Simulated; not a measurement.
# Simulated STM of Mg(0001)-(2x2)-Gd, hcp site, part 2 of 4

What would an STM show on Mg(0001)-(2x2)-Gd, hcp site at several biases?

Plane-wave DFT, PBE-D3(BJ), built-in PAW (the session's first sound run).

So far, work function, upper face (eV): step 2 (relaxing the slab) 2.55.

## Step 3: Images and spectra

This step: plane-wave DFT, PBE-D3(BJ), built-in PAW; Tersoff-Hamann images.

In the Tersoff-Hamann model the current follows the density of the states between the Fermi level and the bias, at the tip's place. That density is a faint tail, so the mesh is dense, empty bands are added and converged tightly, and narrow windows give the spectrum.

The input, input.yaml:

```yaml
crystal:
  lattice:
    - [6.42, 0.0, 0.0]
    - [3.21, 5.5598830923, 0.0]
    - [0.0, 0.0, 27.7137742284]
  atoms:
    - { symbol: Mg, position: [0.3333333333, 0.3333333333, 0.3067066914] }
    - { symbol: Mg, position: [0.3333333333, 0.8333333333, 0.3067066914] }
    - { symbol: Mg, position: [0.8333333333, 0.3333333333, 0.3067066914] }
    - { symbol: Mg, position: [0.8333333333, 0.8333333333, 0.3067066914] }
    - { symbol: Mg, position: [0.0, 0.0, 0.4007581179] }
    - { symbol: Mg, position: [0.0, 0.5, 0.4007581179] }
    - { symbol: Mg, position: [0.5, 0.0, 0.4007581179] }
    - { symbol: Mg, position: [0.5, 0.5, 0.4007581179] }
    - { symbol: Mg, position: [0.3333333333, 0.3333333333, 0.4926511725] }
    - { symbol: Mg, position: [0.3288079721, 0.8355960139, 0.4944374043] }
    - { symbol: Mg, position: [0.8355960139, 0.3288079721, 0.4944374043] }
    - { symbol: Mg, position: [0.8355960139, 0.8355960139, 0.4944374043] }
    - { symbol: Mg, position: [0.0, 0.0, 0.6035553437] }
    - { symbol: Mg, position: [-0.0030738278, 0.5015369139, 0.5840390711] }
    - { symbol: Mg, position: [0.5015369139, -0.0030738278, 0.5840390711] }
    - { symbol: Mg, position: [0.5015369139, 0.5015369139, 0.5840390711] }
    - { symbol: Gd, position: [0.3333333333, 0.3333333333, 0.6777701271], spin: 7.0 }
magnetization:
  spin_polarized: true
kpoints:
  mp_grid: { grid: [12, 12, 1] }
hamiltonian:
  xc: pbe
  dispersion: d3bj
scf:
  occupations: { method: fermi_dirac, width: 0.05 }
  convergence: { dr2_threshold: 1.0e-09 }
  n_extra_bands: 33
efield:
  axis: 3
  dipole_correction: true
  ramp_position: 0.97
  ramp_width: 0.06
output:
  band_densities:
    - { e_range: [-0.05, 0] }
    - { e_range: [-0.4, 0] }
    - { e_range: [-1.2, 0] }
    - { e_range: [0, 0.05] }
    - { e_range: [0, 0.4] }
    - { e_range: [0, 1.2] }
    - { e_range: [-2.0, -1.8] }
    - { e_range: [-1.8, -1.6] }
    - { e_range: [-1.6, -1.4] }
    - { e_range: [-1.4, -1.2] }
    - { e_range: [-1.2, -1.0] }
    - { e_range: [-1.0, -0.8] }
    - { e_range: [-0.8, -0.6] }
    - { e_range: [-0.6, -0.4] }
    - { e_range: [-0.4, -0.2] }
    - { e_range: [-0.2, 0.0] }
    - { e_range: [0.0, 0.2] }
    - { e_range: [0.2, 0.4] }
    - { e_range: [0.4, 0.6] }
    - { e_range: [0.6, 0.8] }
    - { e_range: [0.8, 1.0] }
    - { e_range: [1.0, 1.2] }
    - { e_range: [1.2, 1.4] }
    - { e_range: [1.4, 1.6] }
    - { e_range: [1.6, 1.8] }
    - { e_range: [1.8, 2.0] }
  band_residual_tolerance: 0.0001
  dos: { projected: true, e_range: [-5, 4] }
  write_potential: true
  write_density: true
  volumetric_format: npy
```

Launch:

```console
> dft run input.yaml --threads 4 --pin off --max-ram 12288MiB --backend cpu --events-out ev --progress --plain --runs-dir out
```

Numbers of over 12 decimals in the logs are rounded to 6 here.

Output:

```text
Gd: projections on atomic orbitals take those of the free atom [Kr 4d10] 4f7 5s2 5p6 5d1 6s2, of charge +0.00 (hamiltonian.pseudopotentials.projection_atoms); the dataset's partial waves leave at most 2.5e-4 of an orbital's norm unspanned inside its sphere
[...]
Crystal: 17 atoms, lattice volume = 989.228 Å³
Basis set: ecut = 420 eV, 19437 PW (Γ)
Bands: 122, of which v1, the nominal top of the filled ones, is band 89 counted from 1 (88 counted from 0)
Symmetry: 6 space group operations
k-points: 19 of 144 (time reversal used)
[...]
Starting moments: Σ|m| = 7 μB on 1 of 17 sites
[...]
SCF iter   1: F=—  HF=-40114.528396 eV  |F-HF|=—  |Δ(HF+E_count)|=         —  Δρ=6.22e-3 (↑6.18e-3 ↓6.22e-3)  dr2=1.56e1  dr2_m=6.92e-2  M=6.874 μB ∫|m|=7.016 μB  β_m=1.00  ethr=3.10e-3  p=-0.000 e·Å  D=-1.78e-7 V/Å  ΔV_dip=0.00 eV  dr2_dipole=2.22e0  V_vac-E_F(+/−)=4.58/4.58 eV  ⟨swp⟩=11.7  Hψ=26496  notcnv=0  defer=251
[...]
SCF iter  26: F=-40112.914521 eV  HF=-40112.914521 eV  |F-HF|=8.59e-10  |Δ(HF+E_count)|=  1.46e-10  Δρ=1.92e-7 (↑6.81e-9 ↓1.92e-7)  dr2=7.00e-10  dr2_m=8.01e-11  M=7.633 μB ∫|m|=7.856 μB  ethr=1.00e-12  p=0.236 e·Å  D=4.33e-2 V/Å  ΔV_dip=-1.20 eV  dr2_dipole=1.34e-10  V_vac-E_F(+/−)=2.50/3.70 eV  ⟨swp⟩=20.3  Hψ=21242  notcnv=0
SCF 1 converged in 26 iterations: F = -40112.914521 eV  dr2 = 7.00e-10
[...]
solved again in the potential of the output density, not every published eigenvalue holds within its bar: in spin ↑, 208 eigenvalues moved, the lowest at band 16; the one that moved furthest (k=12, band 76), published at -3.895 eV, moved by -0.00025 eV, against a bar of 0.00013 eV; in spin ↓, 210 eigenvalues moved, the lowest at band 31; the one that moved furthest (k=0, band 98), published at 1.070 eV, moved by -0.0 [...]
[...]
SCF converged after 26 iterations
Magnetization: 7.6326 μB (92.8163 up, 85.1837 down)
Absolute magnetization: 7.8570 μB (∫|ρ↑−ρ↓|, with the PAW one-centre terms)
[...]
Per-site moments (μB) at R_I (Å): [(-0.00314267, 1.319268), (0.000117741, 1.319268), (0.000117741, 1.319268), (0.000117741, 1.319268), (0.000687928, 1.309800), (-0.0020296, 1.299237), (-0.0020296, 1.299237), (-0.0020296, 1.299237), (-0.00560899, 1.298748), (0.00094645, 1.279235), (0.00094645, 1.279235), (0.00094645, 1.279235), (-0.00966912, 1.342808), (0.021796, 1.279235), (0.021796, 1.279235), (0.021796, 1.279235), (7.004570, 1.320392)]
Free energy (F): -40112.914521 eV
[...]
Internal energy: -40112.787616 eV  (E = F + TS)
E sigma→0 (E₀):  -40112.851069 eV
Entropy (-TS):   -0.126906 eV (-7.465 meV/atom)
Fermi energy:    0.756208 eV
Dipole field:    D = 0.043259 V/Å  (p = 0.236489 e·Å, saw-weighted, corrected)
Work function:   Φ+ = 2.5039 eV   Φ− = 3.7028 eV
[...]
--- Band table (eV; the first three rows and the last of 38) ---
  k-point 0 ↑: bands = [... 85 lower, -0.8312, -0.5520, -0.4425, -0.4425, -0.3524, -0.3524, -0.2969, 0.3659, ... 29 higher]
  k-point 1 ↑: bands = [... 85 lower, -0.7144, -0.6775, -0.6272, -0.3295, -0.1352, -0.0771, -0.0615, 0.2770, ... 29 higher]
  k-point 2 ↑: bands = [... 85 lower, -0.7348, -0.6202, -0.2403, -0.2234, -0.0245, -0.0212, 0.3868, 0.4243, ... 29 higher]
  k-point 18 ↓: bands = [... 85 lower, 0.8813, 0.8923, 0.9417, 0.9475, 0.9494, 0.9944, 1.0193, 1.0348, ... 29 higher]
--- Band densities, each state counted as filled ---
  window                                       electrons  max residual (eV)  cut levels
  e_range: [-0.05, 0]                0.125000 + 0.263889             7.1e-7           0
  e_range: [-0.4, 0]                 2.104167 + 1.694444             7.1e-7           0
  e_range: [-1.2, 0]                 5.659722 + 5.145833             7.1e-7           0
  e_range: [0, 0.05]                 0.277778 + 0.263889             6.5e-7           0
  e_range: [0, 0.4]                  2.486111 + 8.604167             1.4e-6           0
  e_range: [0, 1.2]                 7.833333 + 13.180556             1.4e-5           0
  e_range: [-2, -1.8]                0.395833 + 0.479167             1.9e-7           0
  e_range: [-1.8, -1.6]              0.868056 + 0.812500             1.9e-7           0
  e_range: [-1.6, -1.4]              0.743056 + 0.645833             2.7e-7           0
  e_range: [-1.4, -1.2]              0.673611 + 0.701389             2.2e-7           0
  e_range: [-1.2, -1]                1.076389 + 0.826389             2.5e-7           0
  e_range: [-1, -0.8]                0.750000 + 1.000000             3.6e-7           0
  e_range: [-0.8, -0.6]              1.000000 + 0.708333             4.0e-7           0
  e_range: [-0.6, -0.4]              0.729167 + 0.916667             5.7e-7           0
  e_range: [-0.4, -0.2]              1.138889 + 0.895833             6.0e-7           0
  e_range: [-0.2, 0]                 0.965278 + 0.798611             7.1e-7           0
  e_range: [0, 0.2]                  1.333333 + 3.555556             1.2e-6           0
  e_range: [0.2, 0.4]                1.152778 + 5.048611             1.4e-6           0
  e_range: [0.4, 0.6]                1.347222 + 1.000000             1.4e-5           0
  e_range: [0.6, 0.8]                1.638889 + 1.041667             7.9e-6           0
  e_range: [0.8, 1]                  1.548611 + 1.368056             6.0e-6           0
  e_range: [1, 1.2]                  0.812500 + 1.166667             4.0e-6           0
  e_range: [1.2, 1.4]                1.125000 + 1.250000             3.2e-6           0
  e_range: [1.4, 1.6]                1.187500 + 1.375000             2.8e-6           0
  e_range: [1.6, 1.8]                1.437500 + 1.618056             3.1e-6           0
  e_range: [1.8, 2]                  0.979167 + 1.388889             2.8e-6           0
```

Elapsed: 5.4 min, on 4 threads of Arm Neoverse V2, shared host; peak memory 5.7 GiB; 21 min of CPU time.

In the SCF lines HF is the Harris–Foulkes energy and dr2 the Hartree energy of the density residual, in eV; the loop may stop once dr2 is under the threshold and the program's other checks hold. Hψ counts applications of the Hamiltonian.

Numbers from this step:

- energy at zero smearing: -40112.8511 eV
- total moment: 7.633 μB
- work function, upper face: 2.504 eV
- work function, lower face: 3.703 eV
- dipole along the normal: 0.2365 e·Å
- decay constant at -0.05 V: 0.8401 Å⁻¹
- decay constant at -0.4 V: 0.7486 Å⁻¹
- decay constant at -1.2 V: 0.8113 Å⁻¹
- decay constant at +0.05 V: 0.7183 Å⁻¹
- decay constant at +0.4 V: 0.7279 Å⁻¹
- decay constant at +1.2 V: 0.6728 Å⁻¹
- step between the vacuum levels: -1.199 eV

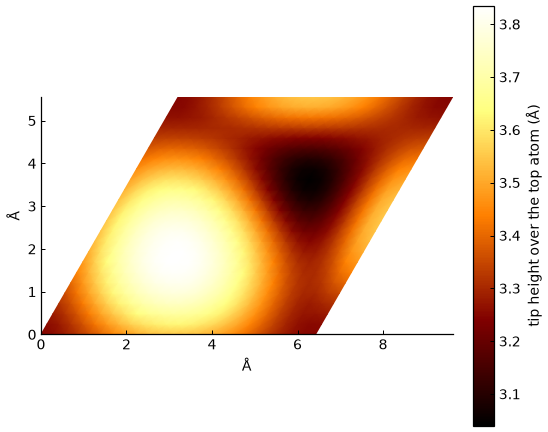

Tip height over the top atom over a1 and a2. Constant current at the density 8.416e-05 e/Å^3, sample bias +0.05 V. The cell is repeated, with its origin at the lower left corner.

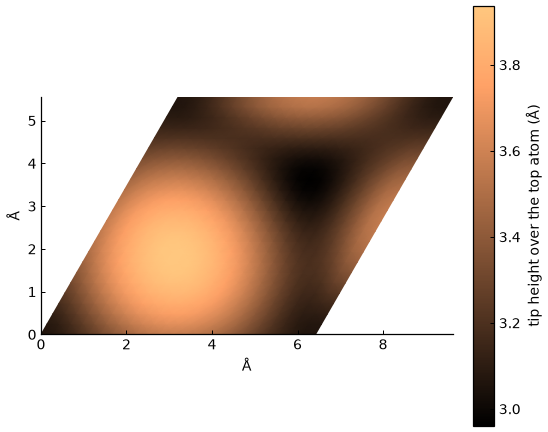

Tip height over the top atom over a1 and a2. Constant current at the density 6.930e-04 e/Å^3, sample bias +0.4 V. The cell is repeated, with its origin at the lower left corner.

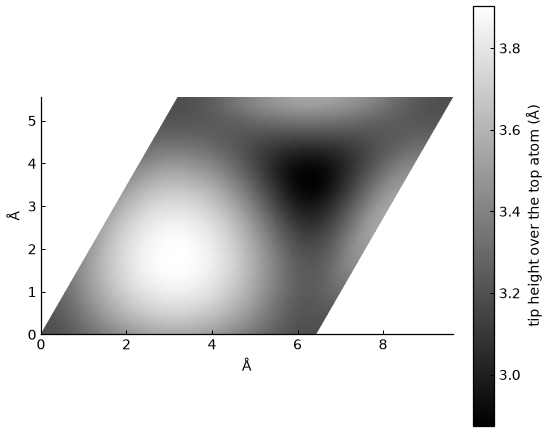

Tip height over the top atom over a1 and a2. Constant current at the density 2.046e-04 e/Å^3, sample bias -0.4 V. The cell is repeated, with its origin at the lower left corner.

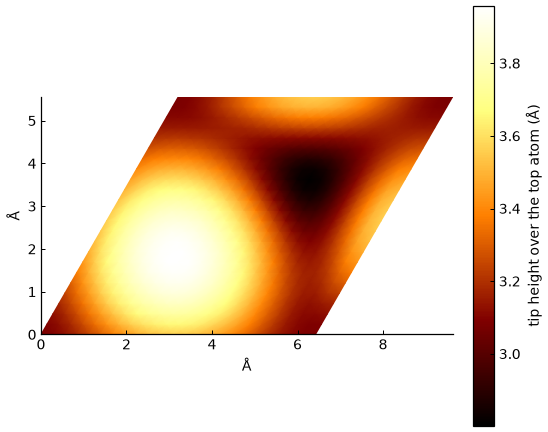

Tip height over the top atom over a1 and a2. Constant current at the density 3.453e-04 e/Å^3, sample bias -1.2 V. The cell is repeated, with its origin at the lower left corner.

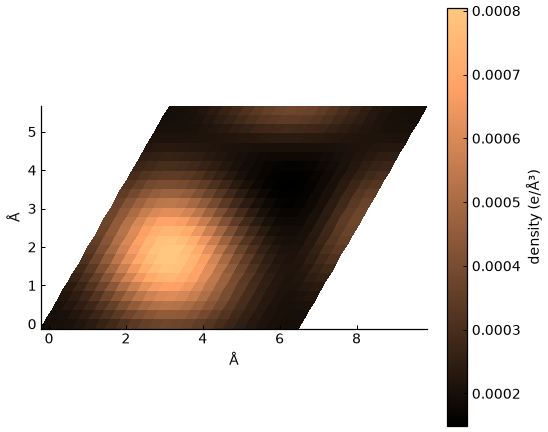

Density over a1 and a2. Constant height 3.5 Å over the top atom, sample bias -1.2 V. The cell is repeated, with its origin at the lower left corner.

Local density of states 4 A over the top atom against energy, zero at the Fermi level; values in e/(Å³ eV):

```csv
energy (eV),mean over the cell,over Gd (atom 17)
-1.90,7.9e-6,2.8e-5
-1.70,8.5e-6,3.0e-5
-1.50,3.5e-5,7.8e-5
-1.30,6.4e-5,1.4e-4
-1.10,7.5e-5,1.9e-4
-0.90,4.8e-5,1.1e-4
-0.70,7.4e-5,2.0e-4
-0.50,8.6e-5,2.4e-4
-0.30,2.0e-4,4.1e-4
-0.10,2.9e-4,4.7e-4
-0.03,6.6e-5,1.4e-4
0.03,8.3e-4,0.00131
0.10,8.4e-4,0.00143
0.30,8.5e-4,0.00173
0.50,8.1e-4,0.00182
0.70,0.00124,0.00307
0.90,0.00199,0.00456
1.10,0.00140,0.00294
1.30,0.00198,0.00406
1.50,0.00273,0.00486
1.70,0.00273,0.00583
1.90,0.00152,0.00296
```

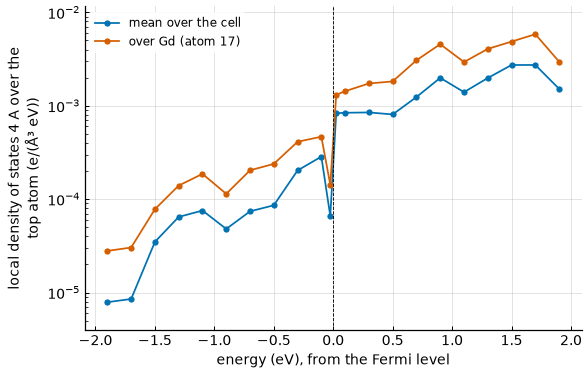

Local density of states 4 A over the top atom against energy.

Spin polarisation of the vacuum states at 4 A against energy, zero at the Fermi level:

```csv
energy (eV),mean over the cell,over Gd (atom 17)
-1.90,0.412,0.422
-1.70,0.196,0.192
-1.50,0.775,0.714
-1.30,0.339,0.350
-1.10,0.296,0.357
-0.90,-0.240,-0.297
-0.70,0.585,0.652
-0.50,0.0870,0.0721
-0.30,0.659,0.498
-0.10,0.845,0.742
-0.03,0.180,-0.0882
0.03,0.00770,-0.00245
0.10,0.143,0.169
0.30,0.0454,0.137
0.50,0.362,0.375
0.70,0.539,0.709
0.90,0.237,0.323
1.10,-0.0537,-0.0307
1.30,-0.251,-0.405
1.50,-0.550,-0.531
1.70,-0.403,-0.519
1.90,-0.210,-0.288
```

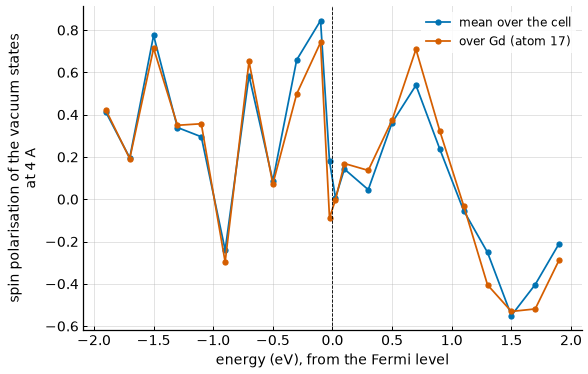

Spin polarisation of the vacuum states at 4 A, plotted against energy.

States from -0.05 to 0 eV. Table of planar mean of the window's density by height over the top atom:

```csv
height over the top atom (Å),planar mean of the window's density (e/Å³)
1.50,1.6e-4
1.75,1.1e-4
2.00,7.9e-5
2.25,5.5e-5
2.50,3.8e-5
2.75,2.5e-5
3.00,1.7e-5
3.25,1.1e-5
3.50,7.6e-6
3.75,5.0e-6
4.00,3.3e-6
4.25,2.2e-6
4.50,1.4e-6
4.75,9.2e-7
5.00,5.9e-7
5.25,3.8e-7
5.50,2.5e-7
5.75,1.6e-7
6.00,1.0e-7
6.25,6.4e-8
6.50,4.1e-8
6.75,2.6e-8
7.00,1.6e-8
```

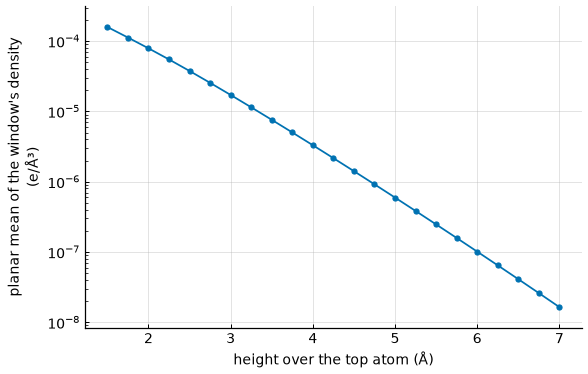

Planar mean of the window's density against height over the top atom.

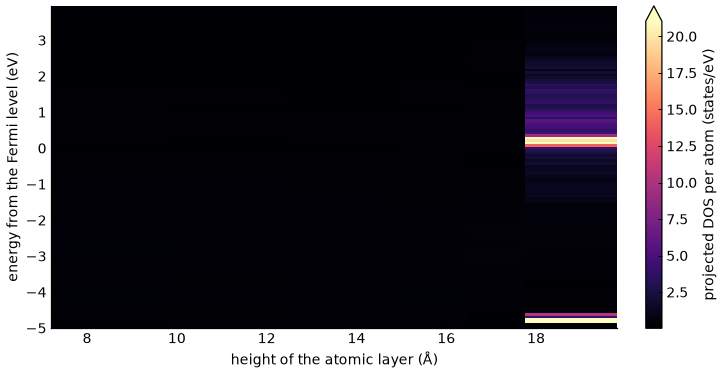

Projected DOS per atom over height of the atomic layer and energy from the Fermi level. Layers: Mg4 Mg4 Mg4 Mg3 Mg Gd from below.

Site moment by atom:

```csv
atom,site moment (μB)
Mg1,0.00
Mg2,0.00
Mg3,0.00
Mg4,0.00
Mg5,0.00
Mg6,0.00
Mg7,0.00
Mg8,0.00
Mg9,-0.01
Mg10,0.00
Mg11,0.00
Mg12,0.00
Mg13,-0.01
Mg14,0.02
Mg15,0.02
Mg16,0.02
Gd17,7.00
```

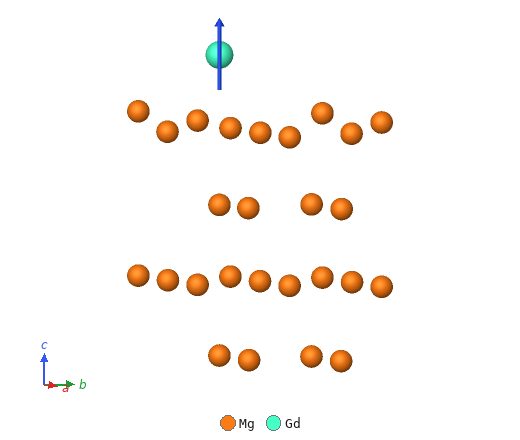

Site moment as arrows, the longest 7.00 μB. Up and down stand for the sign. Arrows give size and sign along the axis of quantisation, drawn up and down the page. Some periodic images of atoms are drawn too.

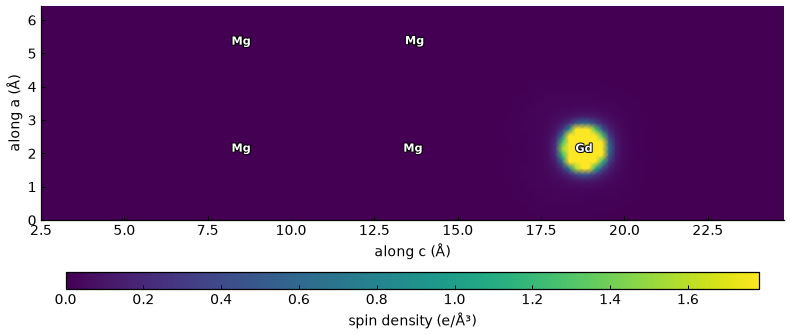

Spin density in the ca plane at fractional y = 0.329, with atoms of Mg and Gd within 0.2 Å of it. The far vacuum is left out of the map.

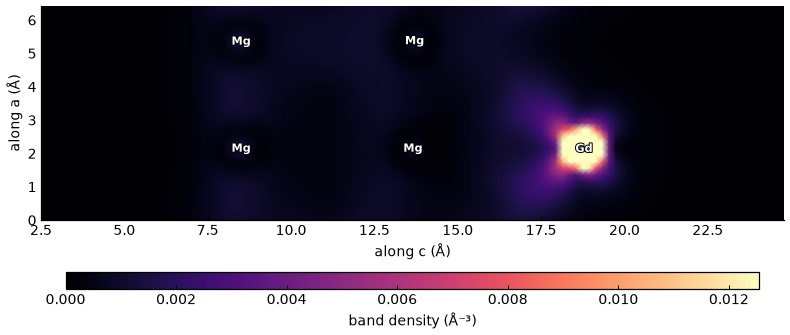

Band density in the ca plane at fractional y = 0.329, with atoms of Mg and Gd within 0.2 Å of it. The far vacuum is left out of the map.

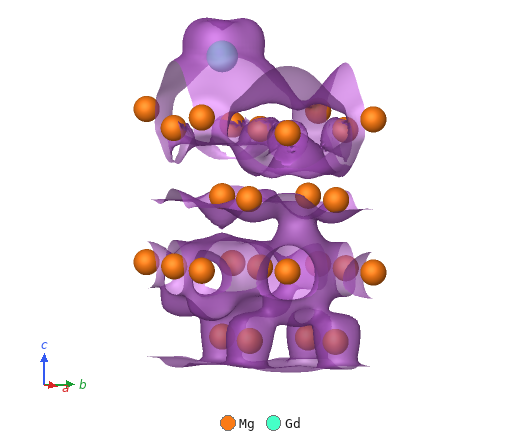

Surface of band density = 6.9e-4 Å⁻³, which holds about 70 % of the integral of its size.

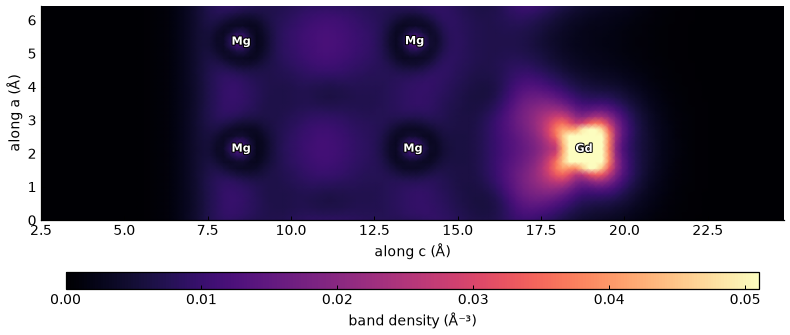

Band density in the ca plane at fractional y = 0.329, with atoms of Mg and Gd within 0.2 Å of it. The far vacuum is left out of the map.

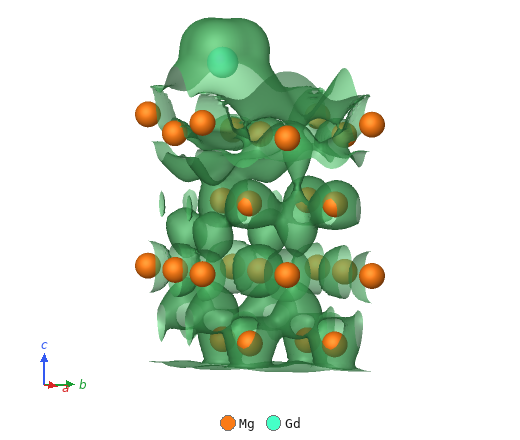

Surface of band density = 0.0069 Å⁻³, which holds about 70 % of the integral of its size.

By hand: a state at energy E under a flat barrier decays with κ = 0.512 √(barrier in eV) Å⁻¹. For the window at +0.05 V the mean barrier is 2.50 − (+0.03) = 2.48 eV, so κ = 0.81 Å⁻¹ for states at the zone centre; the fit gives 0.72 Å⁻¹. It is smaller, as where the barrier has not reached its full height so near the surface.

Over the biases and setpoints the corrugation runs from 0.80 to 1.7 Å.

(Part 2 of 4 ends here.)

[Logs are printed without paths, hosts, clocks, repeated set-up lines and the standing remarks that a program may print on its own settings, such as how far it seeks lower states.]

[Hosts, paths, dates, database ids (printed as entryN), source tags and the programs' standing remarks are cut or masked in the printed files.]
